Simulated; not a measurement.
## TaSi2As4 monolayer in a perpendicular field

Wanted: the out-of-plane response of the TaSi2As4 monolayer. A positive field points along +c.

Method: plane-wave DFT, PBE-D3(BJ), built-in PAW.

### Step 1. Starting point

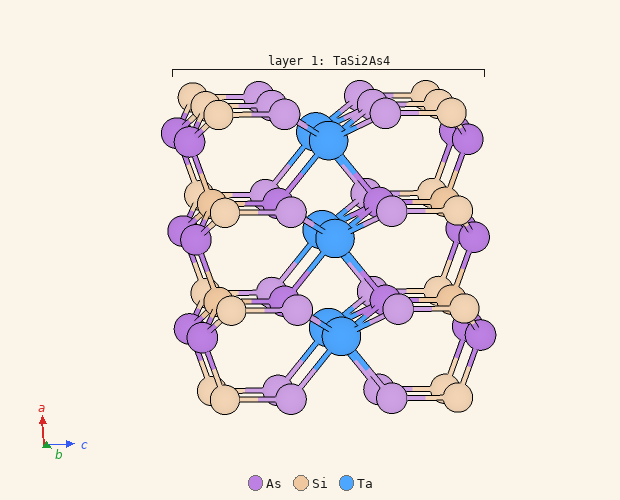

The starting structure, seen from the side, with the c axis across the page (arsenic purple, silicon light orange, tantalum blue). 2×1×1 cells are drawn. Some periodic images of atoms are drawn too.

The cell holds 7 atoms: 4 As, 2 Si and 1 Ta. Its edges and angles: a = 3.630 Å, b = 3.630 Å, c = 49.788 Å, α = 90.0°, β = 90.0°, γ = 120.0°. Vacuum lies along c.

### Step 2. Relaxation

The starting cell is a guess, so the in-plane lattice and the atoms are relaxed first, with the slab cut off from its images along the normal.

Contents of input.yaml:

```yaml
crystal:
  lattice:
    - [3.63, 0.0, 0.0]
    - [-1.815, 3.1436722157, 0.0]
    - [0.0, 0.0, 49.7884686575]
  atoms:
    - { symbol: As, position: [0.0, 0.0, 0.4057164348] }
    - { symbol: Si, position: [0.3333333333, 0.6666666667, 0.4210206037] }
    - { symbol: As, position: [0.3333333333, 0.6666666667, 0.4658100912] }
    - { symbol: Ta, position: [0.0, 0.0, 0.5], spin: 1.0 }
    - { symbol: As, position: [0.3333333333, 0.6666666667, 0.5341899088] }
    - { symbol: Si, position: [0.3333333333, 0.6666666667, 0.5789793963] }
    - { symbol: As, position: [0.0, 0.0, 0.5942835652] }
  periodic: [true, true, false]
magnetization:
  spin_polarized: true
kpoints:
  mp_grid: { grid: [12, 12, 1] }
hamiltonian:
  xc: pbe
  dispersion: d3bj
scf:
  occupations: { method: fermi_dirac, width: 0.05 }
  convergence: { dr2_threshold: 1.0e-09 }
relax:
  f_tol: 0.004
  max_steps: 90
  cell: {}
output:
  write_potential: true
  write_density: true
  volumetric_format: npy
```

Launch:

```
$ dft run input.yaml --threads 4 --pin off --max-ram 6144MiB --backend cpu --events-out ev --progress --plain --runs-dir out
```

Numbers of over 12 decimals in the logs are rounded to 6 here.

The program printed:

```text
Warning: relax.cell: scf.convergence.dr2_threshold = 1e-9 eV is looser than the 1.86213439517e-10 eV advised for a relaxation that steers and ends on the stress (1e-10 eV for each atom of the cell: 7, times the square of relax.cell.stress_2d_tol = 0.05 N/m over 19.4 Å (the atoms' height at the walk's start and 5 Å past either face), 2.579e-2 GPa, over a crystal's default 0.05). What an SCF threshold leaves in a stress goes as its square root, and in the free energy as the threshold itself, and one threshold admits the most on a small cell: [figures from the program's tests cut] Set scf.convergence.dr2_threshold to 1.86213439517e-10 eV or tighter. [rest of the remark cut]
Engine: dft, x86_64-unknown-linux-gnu
Pseudopotentials: kind: paw
Pseudopotential: As, paw, valence charge 15, recommended cutoff 420 eV (normal), As.paw
Pseudopotential: Si, paw, valence charge 4, recommended cutoff 420 eV (normal), Si.paw
Pseudopotential: Ta, paw, valence charge 13, recommended cutoff 420 eV (normal), Ta.paw
Functional definition: PBE
  parameter kappa = 0.804
  parameter beta = 0.066725
  exchange = pbe_x(kappa = kappa, mu = beta*pi^2/3)
  correlation = pbe_c(beta = beta)
Crystal: 7 atoms, lattice volume = 568.163 Å³
Basis set: ecut = 420 eV, 10931 PW (Γ), exchange–correlation on 50×50×720 points (8 copies of the dense FFT grid, shifted against one another)
Bands: 50, of which v1, the nominal top of the filled ones, is band 41 counted from 1 (40 counted from 0)
Symmetry: 12 space group operations
Space group: P-6m2 (ITA 187), of the structure as read, at distance tolerance 8.3e-5 Å
Magnetic group: BNS 187.209 (UNI 1439), of the structure as read, at distance tolerance 8.3e-5 Å
k-points: 19 of 144 (time reversal used)
Non-local potential: As, projectors of the file, l = 0: 2, l = 1: 2, l = 2: 3, l = 3: 1
Non-local potential: Si, projectors of the file, l = 0: 2, l = 1: 2, l = 2: 2
Non-local potential: Ta, projectors of the file, l = 0: 3, l = 1: 2, l = 2: 2, l = 3: 1
PAW form: soft (Blöchl's): semilocal exchange-correlation on the pseudo side does not see the compensation charge
PAW one-centre angular grid: As, 590 points (default); XC on 64 Gauss nodes
PAW one-centre angular grid: Si, 110 points (default); XC on 64 Gauss nodes
PAW one-centre angular grid: Ta, 590 points (default); XC on 64 Gauss nodes
Initial density: superposition of atomic densities (neutral atoms: chi_scale 0, normalization atom)
Starting moments: Σ|m| = 1 μB on 1 of 7 sites
Initial wavefunctions: pseudopotential atomic-orbital guess
Functional: x = pbe(κ = 0.804, μ = 0.219515), c = pbe(β = 0.066725)
SCF iter   1: F=—  HF=-30630.954759 eV  |F-HF|=—  |Δ(HF+E_count)|=         —  Δρ=1.12e-2 (↑1.12e-2 ↓1.05e-2)  dr2=3.64e0  dr2_m=2.85e-2  M=0.641 μB ∫|m|=0.761 μB  β_m=0.30  ethr=3.10e-3  ⟨swp⟩=14.4  Hψ=10991  notcnv=0  defer=5
Mixer restart at iter 1: flushing history
preconditioner: auto → LDOS  [metal: Δε(μ)=0.043 eV  Ē_g=8.777 eV  σ=0.050 eV  W_gap=0.20  n_scr=30 (ndim 8)  ℏωp=8.9 eV  f_vac=0.729  D(μ)=2.06/eV (n_scr^D=12)]
spin=Collinear: LDOS preconditioning applied to the charge; magnetization (m = ρ↑ − ρ↓) channel mixes plain (no charge-response kernel on spin).
SCF iter   2: F=—  HF=-30630.407675 eV  |F-HF|=—  |Δ(HF+E_count)|=   5.47e-1  Δρ=7.69e-3 (↑7.69e-3 ↓7.10e-3)  dr2=1.36e0  dr2_m=1.61e-2  M=0.634 μB ∫|m|=0.733 μB  β_m=0.55  ethr=3.10e-3  ⟨swp⟩=2.9  Hψ=3009  notcnv=0  defer=97
SCF iter   3: F=—  HF=-30630.151318 eV  |F-HF|=—  |Δ(HF+E_count)|=   2.56e-1  Δρ=1.55e-3 (↑1.55e-3 ↓1.37e-3)  dr2=2.67e-2  dr2_m=2.35e-3  M=0.571 μB ∫|m|=0.631 μB  β_m=0.61  ethr=1.68e-3  ⟨swp⟩=3.7  Hψ=3217  notcnv=0  defer=97
SCF iter   4: F=—  HF=-30630.166328 eV  |F-HF|=—  |Δ(HF+E_count)|=         —  Δρ=1.14e-3 (↑1.14e-3 ↓9.91e-4)  dr2=3.17e-3  dr2_m=5.20e-3  M=0.416 μB ∫|m|=0.455 μB  β_m=0.61  ethr=3.30e-5  ⟨swp⟩=3.9  Hψ=4937  notcnv=0  defer=96
SCF iter   5: F=—  HF=-30630.169200 eV  |F-HF|=—  |Δ(HF+E_count)|=   2.87e-3  Δρ=6.86e-4 (↑6.86e-4 ↓6.86e-4)  dr2=2.51e-4  dr2_m=2.37e-3  M=0.354 μB ∫|m|=0.383 μB  β_m=0.81  ethr=3.91e-6  ⟨swp⟩=3.0  Hψ=3564  notcnv=0  defer=96
SCF iter   6: F=—  HF=-30630.172600 eV  |F-HF|=—  |Δ(HF+E_count)|=   3.40e-3  Δρ=4.04e-4 (↑3.91e-4 ↓4.04e-4)  dr2=8.12e-4  dr2_m=7.75e-4  M=0.243 μB ∫|m|=0.259 μB  β_m=0.81  ethr=3.10e-7  ⟨swp⟩=4.1  Hψ=4607  notcnv=0  defer=96
SCF iter   7: F=—  HF=-30630.173996 eV  |F-HF|=—  |Δ(HF+E_count)|=   1.40e-3  Δρ=2.30e-4 (↑2.14e-4 ↓2.30e-4)  dr2=8.16e-5  dr2_m=2.48e-4  M=0.150 μB ∫|m|=0.157 μB  β_m=0.91  ethr=3.10e-7  ⟨swp⟩=4.0  Hψ=4429  notcnv=0  defer=96
SCF iter   8: F=—  HF=-30630.175046 eV  |F-HF|=—  |Δ(HF+E_count)|=   1.05e-3  Δρ=5.05e-5 (↑5.05e-5 ↓4.72e-5)  dr2=5.85e-5  dr2_m=8.51e-6  M=0.028 μB ∫|m|=0.028 μB  β_m=0.91  ethr=1.01e-7  ⟨swp⟩=4.8  Hψ=4808  notcnv=0  defer=96
SCF iter   9: F=—  HF=-30630.175119 eV  |F-HF|=—  |Δ(HF+E_count)|=   7.30e-5  Δρ=2.20e-5 (↑2.20e-5 ↓1.76e-5)  dr2=4.63e-6  dr2_m=1.38e-6  M=0.011 μB ∫|m|=0.011 μB  β_m=0.82  ethr=7.22e-8  ⟨swp⟩=3.5  Hψ=4360  notcnv=0  defer=96
SCF iter  10: F=—  HF=-30630.175123 eV  |F-HF|=—  |Δ(HF+E_count)|=   3.53e-6  Δρ=7.48e-6 (↑7.09e-6 ↓7.48e-6)  dr2=4.51e-7  dr2_m=2.17e-7  M=0.003 μB ∫|m|=0.004 μB  β_m=0.84  ethr=5.71e-9  ⟨swp⟩=3.5  Hψ=4340  notcnv=0  defer=96
SCF iter  11: F=—  HF=-30630.175123 eV  |F-HF|=—  |Δ(HF+E_count)|=   8.35e-7  Δρ=2.73e-6 (↑2.52e-6 ↓2.73e-6)  dr2=5.49e-8  dr2_m=2.98e-8  M=0.001 μB ∫|m|=0.001 μB  β_m=0.92  ethr=5.56e-10  ⟨swp⟩=3.9  Hψ=4531  notcnv=0  defer=96
SCF iter  12: F=—  HF=-30630.175124 eV  |F-HF|=—  |Δ(HF+E_count)|=   1.59e-7  Δρ=6.90e-7 (↑5.95e-7 ↓6.90e-7)  dr2=5.59e-9  dr2_m=1.39e-9  M=0.000 μB ∫|m|=0.000 μB  β_m=0.84  ethr=6.78e-11  ⟨swp⟩=3.3  Hψ=4077  notcnv=0  defer=96
SCF iter  13: F=—  HF=-30630.175124 eV  |F-HF|=—  |Δ(HF+E_count)|=   4.69e-9  Δρ=2.69e-7 (↑1.92e-7 ↓2.69e-7)  dr2=1.05e-9  dr2_m=1.33e-10  M=0.000 μB ∫|m|=0.000 μB  β_m=0.78  ethr=6.91e-12  ⟨swp⟩=3.1  Hψ=4128  notcnv=0  defer=96
SCF iter  14: F=-30630.175124 eV  HF=-30630.175124 eV  |F-HF|=1.84e-9  |Δ(HF+E_count)|=   2.43e-9  Δρ=8.00e-8 (↑7.64e-8 ↓8.00e-8)  dr2=6.89e-11  dr2_m=1.71e-11  M=0.000 μB ∫|m|=0.000 μB  ethr=1.23e-12  ⟨swp⟩=8.1  Hψ=13938  notcnv=0
[...]
relax step   6: F+E_penalty+E_count = -30631.77742707 eV  Δ(F+E_penalty+E_count) = -1.479e-5 eV  max|allowed force component| = 1.313e-3 eV/Å  Δτ_max = 0.0013 Å  P = +0.003 N/m  Ω = 569.361 Å³  energy of the carried Pulay correction = -5.144e-5 eV  fix = [c, alpha, beta]  reactions: c +0.000 N/m  (6 SCF iters, accepted)
Initial wavefunctions: pseudopotential atomic-orbital guess (no wavefunctions were taken with the density)
iter 1 solved again at ethr=9.66e-7 eV; its pass at ethr=3.10e-3 eV (dr2=7.82e-4 eV) is discarded
SCF iter   1: F=—  HF=-30631.777084 eV  |F-HF|=—  |Δ(HF+E_count)|=         —  Δρ=7.22e-6 (↑7.22e-6 ↓7.22e-6)  dr2=3.54e-8  dr2_m=2.84e-11  M=-0.000 μB ∫|m|=0.000 μB  β_m=0.65  ethr=9.66e-7  ⟨swp⟩=7.1  Hψ=18584  notcnv=0
eigensolver tolerance schedule: the retry pair's looser diagonalisation over-reported the residual by 22109.20 of it (diagonalisation noise at an unbounded share of the residual, at the tolerance the schedule requests for it); recorded, not acted on — ethr = c·dr2/N_el stays at c = 1.0e-1
spin=Collinear: LDOS preconditioning applied to the charge; magnetization (m = ρ↑ − ρ↓) channel mixes plain (no charge-response kernel on spin).
SCF iter   2: F=—  HF=-30631.777386 eV  |F-HF|=—  |Δ(HF+E_count)|=   3.02e-4  Δρ=2.60e-6 (↑2.60e-6 ↓2.59e-6)  dr2=1.24e-8  dr2_m=1.74e-11  M=-0.000 μB ∫|m|=0.000 μB  β_m=0.48  ethr=4.37e-11  ⟨swp⟩=6.1  Hψ=7388  notcnv=0
SCF iter   3: F=—  HF=-30631.777423 eV  |F-HF|=—  |Δ(HF+E_count)|=   3.72e-5  Δρ=1.67e-6 (↑1.67e-6 ↓1.66e-6)  dr2=2.75e-9  dr2_m=1.14e-11  M=-0.000 μB ∫|m|=0.000 μB  β_m=0.64  ethr=1.53e-11  ⟨swp⟩=3.8  Hψ=3989  notcnv=0
iter 4 met the thresholds in force, and the SCF goes on: an eigenvalue changes by 0.53 meV, over its tolerance of 0.06 meV (output.eigenvalues, Limitations)
SCF iter   4: F=-30631.777470 eV  HF=-30631.777465 eV  |F-HF|=5.16e-6  |Δ(HF+E_count)|=   4.18e-5  Δρ=3.34e-7 (↑3.34e-7 ↓3.34e-7)  dr2=7.75e-10  dr2_m=4.06e-12  M=-0.000 μB ∫|m|=0.000 μB  β_m=0.59  ethr=1.23e-12  ⟨swp⟩=14.9  Hψ=16458  notcnv=0
iter 5 met the thresholds in force, and the SCF goes on: an eigenvalue changes by 0.13 meV, over its tolerance of 0.05 meV (output.eigenvalues, Limitations)
SCF iter   5: F=-30631.777470 eV  HF=-30631.777469 eV  |F-HF|=3.64e-7  |Δ(HF+E_count)|=   4.80e-6  Δρ=6.04e-8 (↑6.04e-8 ↓5.92e-8)  dr2=2.22e-11  dr2_m=2.73e-12  M=-0.000 μB ∫|m|=0.000 μB  β_m=1.00  ethr=1.00e-12  ⟨swp⟩=9.4  Hψ=11048  notcnv=0
Mixer restart at iter 5: flushing history
SCF iter   6: F=-30631.777470 eV  HF=-30631.777470 eV  |F-HF|=8.00e-11  |Δ(HF+E_count)|=   3.63e-7  Δρ=4.01e-8 (↑4.01e-8 ↓2.41e-8)  dr2=1.47e-10  dr2_m=1.29e-12  M=-0.000 μB ∫|m|=0.000 μB  ethr=1.00e-12  ⟨swp⟩=8.5  Hψ=10941  notcnv=0
the starting moments were not kept: the SCF closed with an absolute magnetisation of 1.2e-5 μB, where they sum to 1 μB in size (1 site). That is at most 0.1 of that sum. Measured as dr2_m measures the in/out step, that magnetisation stands 1.7e-11 eV from none, at or under the dr2_threshold of 1.0e-9 eV: it is no larger than a step whose dr2_m would equal this threshold.
SCF 7 converged in 6 iterations: F = -30631.777470 eV  dr2 = 1.47e-10
relax step   7: F+E_penalty+E_count = -30631.77746977 eV  Δ(F+E_penalty+E_count) = -4.270e-5 eV  max|allowed force component| = 1.312e-3 eV/Å  Δτ_max = 0.0000 Å  P = +0.003 N/m  Ω = 569.361 Å³  fix = [c, alpha, beta]  reactions: c +0.000 N/m  stress off target by 2.95e-3 N/m on what of the cell is left free  SCF on the basis re-selected at this cell (its energy is not comparable with the rows above)  (6 SCF iters)
basis re-selected at this cell: Δ(F+E_penalty+E_count) = -4.270e-5 eV, ΔP = +0.000 N/m vs the last step (what re-selecting the basis moved, of the pressure what is left beyond the Pulay correction that the steps carried, after the strain that the cell walked since its last selection, with what the two solves' SCF thresholds leave and, on support functions, any second-order correction that the steps lacked; it is no m [...]
SCF converged after 6 iterations
an eigenvalue changed by more than its tolerance at an iteration that met the thresholds in force, so the SCF went on 2 times, its first undamped step at iteration 5: the last check found none over its tolerance
Magnetization: -0.0000 μB (40.5000 up, 40.5000 down)
Absolute magnetization: 0.0000 μB (∫|ρ↑−ρ↓|, with the PAW one-centre terms)
Spin contamination: 0.0000 ħ² per cell (⟨S²⟩ above its minimum at these occupations)
Per-site moments (μB) at R_I (Å): [(-6.173240837680747e-8, 0.976990), (-1.896486265297953e-7, 0.966959), (2.0449343739411368e-7, 0.966959), (-5.493983774300604e-6, 1.072397), (2.0449343695135916e-7, 0.966959), (-1.89648626832642e-7, 0.966959), (-6.173240815609762e-8, 0.976990)]
Free energy (F): -30631.777470 eV
Harris-Foulkes:  -30631.777470 eV  (|F-HF|=8.00e-11)
Internal energy: -30631.756444 eV  (E = F + TS)
E sigma→0 (E₀):  -30631.766957 eV
Entropy (-TS):   -0.021026 eV (-3.004 meV/atom)
Fermi energy:    -4.898992 eV
--- Per-component energies (eV) ---
  E_band       = -2311.210946
  E_kinetic    = 861.827826
  E_local      = -449855.286692  (includes V_loc(G=0)·N_el)
  E_nonlocal   = -2616.075127
  E_hartree    = 224552.541755
  E_xc         = -646.778817
  E_vxc        = -615.985849  (∫ρ·V_xc dr)
  E_paw        = -16763.397073  (= ΣΔE_a)
  E_vpaw       = 809.230183  (= ΣTr[D̂ρ^β])
  E_aug_tail   = 0.000187  (compensation charges beyond the density's cutoff)
  E_ewald      = 213837.877640
  E_disp       = -2.466143  (pairwise vdW)
  E_smearing   = -0.021026  (= −TS)
  E_closure    = -0.000000  (closes the sum)
  Σ components = -30631.777470   (vs F -30631.777470, Δ=0.00e0)
--- Forces (eV/Å), atoms counted from 1 ---
  atom   1  As    -0.00000000    -0.00000000     0.00025729
  atom   2  Si    -0.00000000     0.00000000    -0.00131206
  atom   3  As     0.00000000    -0.00000000    -0.00034047
  atom   4  Ta    -0.00000000    -0.00000000     0.00000000
  atom   5  As     0.00000000    -0.00000000     0.00034047
  atom   6  Si     0.00000000     0.00000000     0.00131206
  atom   7  As    -0.00000000    -0.00000000    -0.00025729
  max |Σ_I F_I| component: 9.83e-17 eV/Å
--- 2D stress c σ (N/m, compression-positive) ---
        0.002948       0.000000       0.000000
        0.000000       0.002948       0.000000
        0.000000       0.000000       0.000000
  P = ½ c Tr σ = 0.0029 N/m
--- Band table (eV; the first three rows and the last of 38) ---
  k-point 0 ↑: bands = [... 37 lower, -5.5988, -5.1734, -5.1734, -4.5820, -2.5910, -2.5000, -1.9820, -1.9820, ... 5 higher]
  k-point 1 ↑: bands = [... 37 lower, -5.7755, -5.3445, -5.3160, -4.5535, -2.3449, -2.3337, -1.7841, -1.7668, ... 5 higher]
  k-point 2 ↑: bands = [... 37 lower, -6.0809, -5.7359, -5.6534, -4.6893, -2.7737, -2.6952, -1.8420, -1.6953, ... 5 higher]
  k-point 18 ↓: bands = [... 37 lower, -7.5110, -6.5567, -5.7384, -4.1710, -3.3537, -3.2179, -2.9334, -2.2009, ... 5 higher]
  the weakly bound empty levels are not read free of the cell's end (no_gap_told)
--- Relaxed structure (6 steps of the walk, 6 accepted, 1 SCFs on fresh bases) ---
  F+E_penalty+E_count = -30631.77746977 eV   max|allowed force component| = 1.312e-3 eV/Å   (the final SCF, on the basis selected at the relaxed cell)
  cell:  # Å, volume = 569.3614 Å³
    - [3.633827, 0, 0.0]
    - [-1.816914, 3.146987, 0.0]
    - [0.0, 0.0, 49.7884686575]
  atoms:
    - { symbol: As, position: [1.057355261855499e-17, -5.1357255561990634e-17, 0.400006] }
    - { symbol: Si, position: [0.333333, 0.666667, 0.422082] }
    - { symbol: As, position: [0.333333, 0.666667, 0.469164] }
    - { symbol: Ta, position: [1.057355261855499e-17, -5.1357255561990634e-17, 0.500000] }
    - { symbol: As, position: [0.333333, 0.666667, 0.530836] }
    - { symbol: Si, position: [0.333333, 0.666667, 0.577918] }
    - { symbol: As, position: [1.057355261855499e-17, -5.1357255561990634e-17, 0.599994] }
```

The job ended after 3.3 min (4 threads of Intel Xeon Platinum 8375C at 2.90GHz (Ice Lake), shared host; peak memory 1.6 GiB; 12 min of CPU time).

The steps of the relaxation:

```tsv
step	energy less that of the first step (eV)	largest force component (eV/Å)	volume (Å³)
1	0.0000	3.2773	568.16
2	-1.4706	1.0275	563.95
3	-1.5829	0.1966	558.48
4	-1.6020	0.0594	568.57
5	-1.6023	0.0101	569.32
6	-1.6023	0.0013	569.36
7*	-1.6023	0.0013	569.36
```

Relaxation steps marked * repeat the geometry before them on a plane-wave basis chosen anew for their cell, so energy and pressure can jump there.

The run keeps the 12 symmetry operations that it works with, so distortions that break them were not tested.

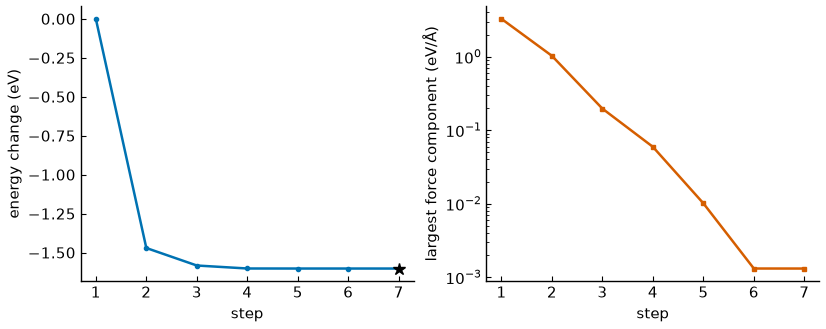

Energy and largest force along the relaxation. Stars mark steps on a basis chosen anew.

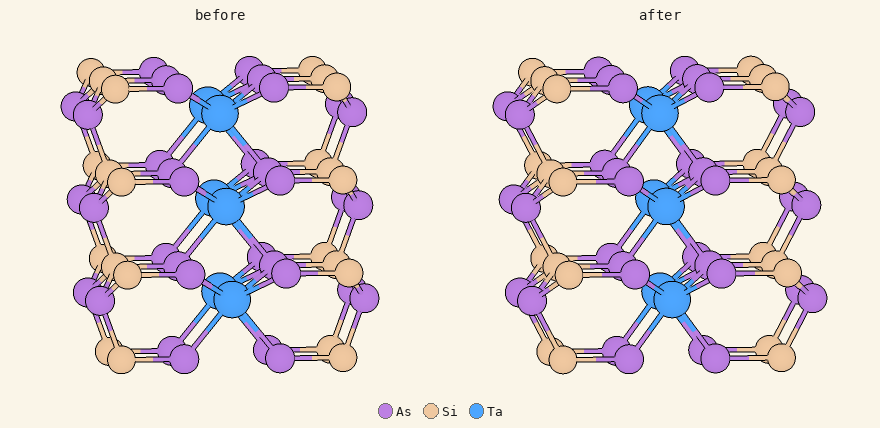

The structure before and after the relaxation, drawn at the same scale.

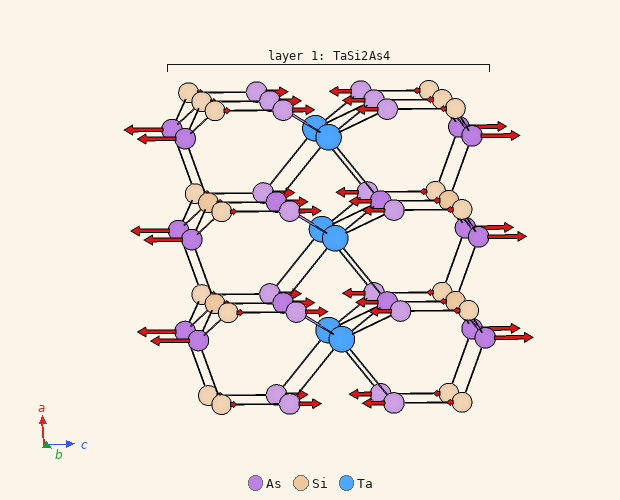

Displacements in the relaxation, exaggerated, measured against the changing cell; the longest in the cell stands for 0.28 Å. 2×1×1 cells are drawn. Some periodic images of atoms are drawn too.

```tsv
cell as run	before	after	change
a (Å)	3.630	3.634	+0.1 %
b (Å)	3.630	3.634	+0.1 %
```

The atoms that moved most (Å, along periodic axes as changes of fractional coordinates times the final cell, across vacuum about the mean position):

```tsv
atom	dx	dy	dz	length
As1	0.000	0.000	-0.284	0.284
As7	0.000	0.000	0.284	0.284
As5	0.000	0.000	-0.167	0.167
As3	0.000	0.000	0.167	0.167
Si6	0.000	0.000	-0.053	0.053
Si2	0.000	0.000	0.053	0.053
```

Numbers from this step:

```
energy at zero smearing : -30631.7670 eV
```

The lattice constant a goes from 3.630 to 3.634 Å.

[end of part 1 of 2]

[Logs are printed without paths, hosts, clocks, repeated set-up lines and the standing remarks that a program may print on its own settings, such as how far it seeks lower states.]

[Hosts, paths, dates, database ids (printed as entryN), source tags and the programs' standing remarks are cut or masked in the printed files.]

[Maps of the electrostatic potential energy from the program leave out the sawtooth potential of an applied field or a dipole correction, so their vacuum need not be flat; planar profiles and work functions include it.]
